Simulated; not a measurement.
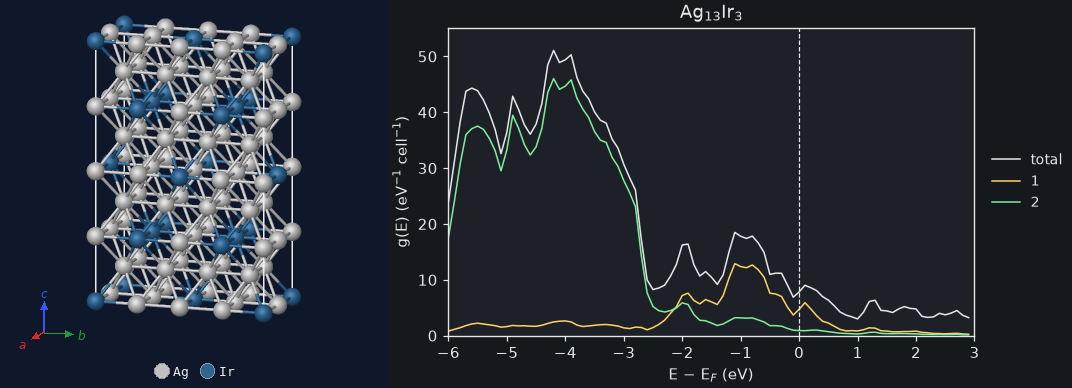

Density of states, beside the structure. Energies are counted from the Fermi level. The partial curves are projected on Löwdin-orthogonalised atomic shells; they sum to less than the total at higher energies, where shells without a projector contribute.

The material is Ag₁₃Ir₃, space group F222 (No. 22), 16 atoms in the cell.

Computed with an electronic-structure code: DFT PBE, scalar-relativistic, plane waves, PAW, no spin polarisation, 6×6×6 k mesh.

> The numbered curves are projections. Which is which? The candidates: Ag 4d, Ir 5d.

1 is Ir 5d; 2 is Ag 4d.

> What is the density of states at the Fermi level?

It is a metal. The density of states at the Fermi level is about 8.3 per eV and cell (mean within 0.25 eV), or 0.52 per atom.

Spin-orbit coupling is left out, which matters for Ir.

Timing: the PBE single point behind this (16 atoms in its input) took 4.2 min (wall time) on 4 threads of Arm Neoverse V2, with a peak memory of 3.5 GiB. The host was shared, so the time is rough. The program was a development build.
